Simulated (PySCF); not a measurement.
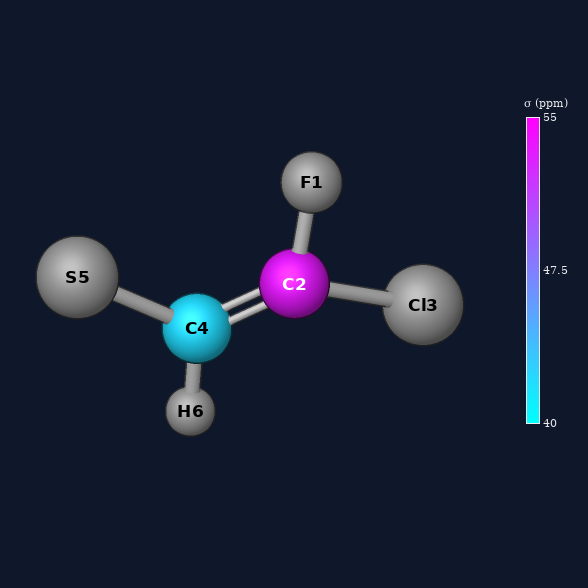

Atoms are coloured by their isotropic NMR shieldings (C only, the others grey). State: charge −1, singlet. Geometry: a frame of a GFN2-xTB molecular-dynamics simulation, not a minimum. Level of theory: GIAO PBE0/pcSseg-1 NMR shielding, non-relativistic, gas phase (PySCF 2.14.0).

Give the isotropic NMR shieldings of the C atoms atom by atom.

| atom | σ (ppm) |
| --- | --- |
| C2 | 53.5 |
| C4 | 42.1 |

Run time: the PBE0/pcSseg-1 NMR shielding run behind this (6 atoms in its input) took 4.5 s on one thread of Intel Xeon Platinum 8488C, with a peak memory of 0.46 GiB. The host was shared, so the time is rough.
